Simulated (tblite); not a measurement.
**IPEA1-xTB run of CH3BFN (SMILES C#[N+][BH2-]F)**

What is the vertical ionisation energy of CH3BFN at IPEA1-xTB? Input form: a Python script.

The results are computed with tblite 0.8.0.

## (1) The structure to begin with

CH3BFN has 7 atoms, charge 0, and is taken as a singlet. As SMILES, `C#[N+][BH2-]F`. The coordinates come from a GFN2-xTB relaxation.

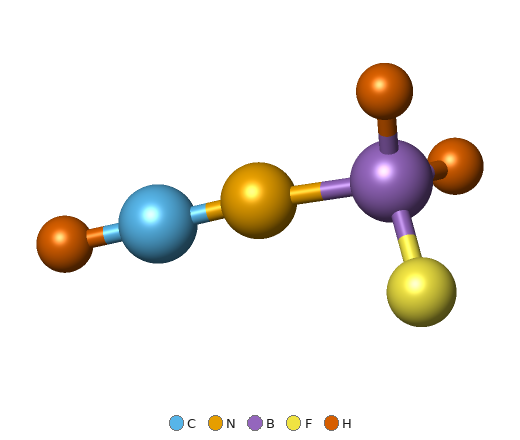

Viewed from a chosen angle; carbon blue, nitrogen amber, boron purple, fluorine yellow, hydrogen orange.

## (2) Energy and forces at IPEA1-xTB

xtb_job.py reads:

```python
# IPEA1-xTB energy and gradient
import json
import numpy as np
from tblite.interface import Calculator

symbols = ["C", "N", "B", "F", "H", "H", "H"]
numbers = np.array([6, 7, 5, 9, 1, 1, 1])
positions = np.array([  # bohr
    [-2.441413, 1.506150, -1.283105],
    [-0.692093, 0.602615, -0.391665],
    [1.489784, -0.796293, 0.764356],
    [0.740905, -3.313880, 0.828021],
    [-4.041160, 2.365691, -2.106289],
    [1.724526, 0.083828, 2.826180],
    [3.219470, -0.448111, -0.637480],
])

tb = Calculator("IPEA1-xTB", numbers, positions, charge=0, uhf=0)
tb.set("verbosity", 0)
tb.set("accuracy", 0.1)
tb.add("spin-polarization", 1.0)
result = tb.singlepoint()

print(f"total energy: {result.get('energy') * 2625.4996:.8f} kJ/mol")
eps = np.atleast_2d(result.get("orbital-energies")) * 27.211386
occ = np.atleast_2d(result.get("orbital-occupations"))
filled = occ.sum(axis=0) if eps.shape[0] == 1 else occ[0]
homo = np.nonzero(filled > 0.5)[0].max()
print("  MO   occupation   energy/eV")
for i in range(max(0, homo - 4), min(eps.shape[1], homo + 5)):
    print(f"{i + 1:4d} {filled[i]:10.4f} {eps[0, i]:12.4f}")
mu = result.get("dipole") * 2.541746
print(f"Dipole moment: {np.linalg.norm(mu):.4f} D, components " + " ".join(f"{c:.4f}" for c in mu))
q = result.get("charges")
g = result.get("gradient")
print("atom     charge      dE/dx        dE/dy        dE/dz   (Eh/bohr)")
for i, s in enumerate(symbols):
    print(f"{s:<2}{i + 1:<3} {q[i]:9.4f} {g[i, 0]:12.7f} {g[i, 1]:12.7f} {g[i, 2]:12.7f}")
print(f"gradient norm {np.linalg.norm(g):.6f} Eh/bohr")
out = {k: np.asarray(result.get(k)).tolist() for k in ("energy", "gradient", "charges", "dipole", "orbital-energies", "orbital-occupations")}
out.update(symbols=symbols, positions=(positions * 0.529177210903).tolist())
json.dump(out, open("results.json", "w"))
```

Command:

```console
$ python xtb_job.py
```

Log:

```text
total energy: -39223.94367272 kJ/mol
  MO   occupation   energy/eV
   7     1.0000     -16.2380
   8     1.0000     -15.2534
   9     1.0000     -14.9774
  10     1.0000     -13.8208
  11     1.0000     -12.6750
  12     0.0000      -8.1352
  13     0.0000      -7.7631
  14     0.0000      -7.5447
  15     0.0000      -4.1961
Dipole moment: 7.7481 D, components -5.0383 5.0911 -2.9545
atom     charge      dE/dx        dE/dy        dE/dz   (Eh/bohr)
C 1      0.1653   -0.0082936    0.0045900   -0.0041731
N 2      0.0013    0.0293873   -0.0137594    0.0147317
B 3     -0.0370   -0.0097303   -0.0033727   -0.0038722
F 4     -0.2468    0.0005863    0.0099506   -0.0012633
H 5      0.1857   -0.0000483   -0.0009298    0.0000764
H 6     -0.0342   -0.0041038    0.0011372   -0.0069438
H 7     -0.0342   -0.0077976    0.0023841    0.0014444
gradient norm 0.041654 Eh/bohr
```

It took 0.18 s on 1 thread of Intel Xeon Platinum 8375C at 2.90GHz (Ice Lake), shared host.

## (3) The doublet cation at the same level

calc.py reads:

```python
import json
import numpy as np
from tblite.interface import Calculator

symbols = ["C", "N", "B", "F", "H", "H", "H"]
numbers = np.array([6, 7, 5, 9, 1, 1, 1])
positions = np.array([  # bohr
    [-2.441413, 1.506150, -1.283105],
    [-0.692093, 0.602615, -0.391665],
    [1.489784, -0.796293, 0.764356],
    [0.740905, -3.313880, 0.828021],
    [-4.041160, 2.365691, -2.106289],
    [1.724526, 0.083828, 2.826180],
    [3.219470, -0.448111, -0.637480],
])

xtb = Calculator("IPEA1-xTB", numbers, positions, charge=1, uhf=1)
xtb.set("verbosity", 0)
xtb.set("accuracy", 0.1)
xtb.add("spin-polarization", 1.0)
wfn = xtb.singlepoint()

print(f"Total energy: {wfn.get('energy') * 27.211386:.8f} eV")
eps = np.atleast_2d(wfn.get("orbital-energies")) * 27.211386
occ = np.atleast_2d(wfn.get("orbital-occupations"))
filled = occ.sum(axis=0) if eps.shape[0] == 1 else occ[0]
homo = np.nonzero(filled > 0.5)[0].max()
print("  MO   occupation   energy/eV")
for i in range(max(0, homo - 4), min(eps.shape[1], homo + 5)):
    print(f"{i + 1:4d} {filled[i]:10.4f} {eps[0, i]:12.4f}")
mu = wfn.get("dipole") * 2.541746
print(f"dipole: {np.linalg.norm(mu):.4f} D, components " + " ".join(f"{c:.4f}" for c in mu))
q = wfn.get("charges")
g = wfn.get("gradient")
print("atom     charge      dE/dx        dE/dy        dE/dz   (Eh/bohr)")
for i, s in enumerate(symbols):
    print(f"{s:<2}{i + 1:<3} {q[i]:9.4f} {g[i, 0]:12.7f} {g[i, 1]:12.7f} {g[i, 2]:12.7f}")
print(f"gradient norm {np.linalg.norm(g):.6f} Eh/bohr")
out = {k: np.asarray(wfn.get(k)).tolist() for k in ("energy", "gradient", "charges", "dipole", "orbital-energies", "orbital-occupations")}
out.update(symbols=symbols, positions=(positions * 0.529177210903).tolist())
json.dump(out, open("results.json", "w"))
```

Command:

```console
$ python calc.py
```

Log:

```text
Total energy: -390.88307886 eV
  MO   occupation   energy/eV
   7     1.0000     -22.7027
   8     1.0000     -21.8231
   9     1.0000     -21.5687
  10     1.0000     -20.4889
  11     1.0000     -19.1859
  12     0.0000     -12.9747
  13     0.0000     -12.8740
  14     0.0000     -12.7467
  15     0.0000     -10.8236
dipole: 4.1883 D, components -2.1302 3.3124 -1.4255
atom     charge      dE/dx        dE/dy        dE/dz   (Eh/bohr)
C 1      0.2425   -0.0100883    0.0045223   -0.0049298
N 2      0.0491    0.0228596   -0.0089210    0.0111569
B 3      0.1031    0.0381083    0.0382454    0.0104415
F 4     -0.0346   -0.0156075   -0.0267951   -0.0026182
H 5      0.2615    0.0055994   -0.0039723    0.0029766
H 6      0.1893   -0.0191596   -0.0019599   -0.0113793
H 7      0.1891   -0.0217119   -0.0011194   -0.0056476
gradient norm 0.076984 Eh/bohr
```

Wall time 0.18 s (1 thread of Intel Xeon Platinum 8375C at 2.90GHz (Ice Lake), shared host).

## (4) Outcome

At IPEA1-xTB:

```
                                          quantity         value
                      singlet CH3BFN: total energy  -14.93961 Eh
                     singlet CH3BFN: dipole moment        7.75 D
                       singlet CH3BFN: HOMO energy     -12.68 eV
                       singlet CH3BFN: LUMO energy      -8.14 eV
                     singlet CH3BFN: HOMO–LUMO gap       4.54 eV
          singlet CH3BFN: largest force on an atom    1.833 eV/Å
                      doublet cation: total energy  -14.36469 Eh
              doublet cation: HOMO energy (α spin)     -19.19 eV
              doublet cation: LUMO energy (α spin)     -12.97 eV
          doublet cation: largest force on an atom    2.828 eV/Å
vertical ionisation energy (to the doublet cation)     15.644 eV
```

**Reading.** Removing an electron at fixed nuclei costs 15.64 eV (361 kcal/mol). The largest force (singlet CH3BFN) is 1.83 eV/Å: the shape isn't a stationary point for this species at this level. No empirical shift is applied, and without it xTB methods put this difference several eV too high.
